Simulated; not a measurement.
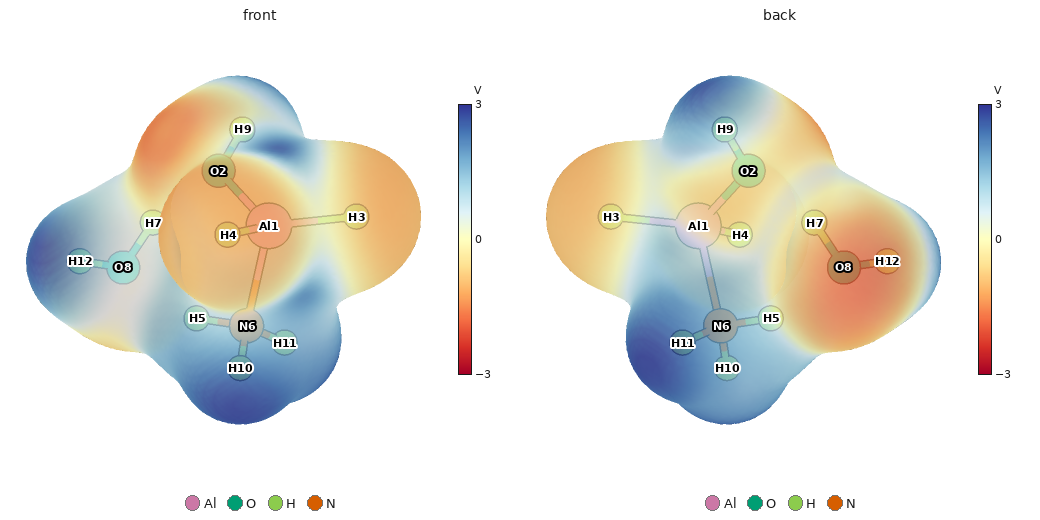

AlH₆NO···H₂O. The electrostatic potential painted on the density surface at 0.004 e/bohr³, seen from the front and from behind; the colour scale runs from red (negative) to blue (positive).

All numbers below come from RKS B3LYP-D4/cc-pVDZ.

Input

```
crystal:
  periodic: [false, false, false]
  atoms:
    - { symbol: Al, position_ang: [0.471625, -1.961077, 0.126158] }
    - { symbol: O, position_ang: [1.127552, -1.015952, -1.293194] }
    - { symbol: H, position_ang: [-0.743678, -2.938904, -0.159271] }
    - { symbol: H, position_ang: [1.389643, -1.92385, 1.41366] }
    - { symbol: H, position_ang: [-0.857026, 1.271858, 0.584476] }
    - { symbol: "N", position_ang: [-1.179868, 0.546215, 1.227233] }
    - { symbol: H, position_ang: [0.651864, 1.195325, -1.314883] }
    - { symbol: O, position_ang: [0.391403, 2.109281, -1.110062] }
    - { symbol: H, position_ang: [0.650136, -1.153461, -2.124354] }
    - { symbol: H, position_ang: [-0.903762, 0.834972, 2.167131] }
    - { symbol: H, position_ang: [-2.200801, 0.562421, 1.209339] }
    - { symbol: H, position_ang: [1.20281, 2.473173, -0.726432] }
basis:
  gaussian: { orbitals: cc-pVDZ }
hamiltonian:
  xc: b3lyp
  dispersion: d4
relax:
  f_tol: 0.03
  max_steps: 50
output:
  orbitals: {}
```

Command:

```sh
dft run input.yaml --threads 2 --pin off --max-ram 3072MiB --backend cpu --events-out ev --progress --plain --runs-dir out
```

The fields are those of the run's last geometry, not of the input's.

### Which sites attract a positive test charge, and which a negative one?

A positive charge is drawn to the negative regions and a negative charge to the positive ones. The most negative region (about −1.8 V) lies over O8, the most positive (about +2.9 V) over H10 and H11. O8 is a likely acceptor of a hydrogen bond.

Time and hardware: the B3LYP-D4/cc-pVDZ relaxation behind this (12 atoms in its input) took 26 s on 2 threads of Arm Neoverse V2, with a peak memory of 0.2 GiB. The host was shared with other jobs. The program was a development build.
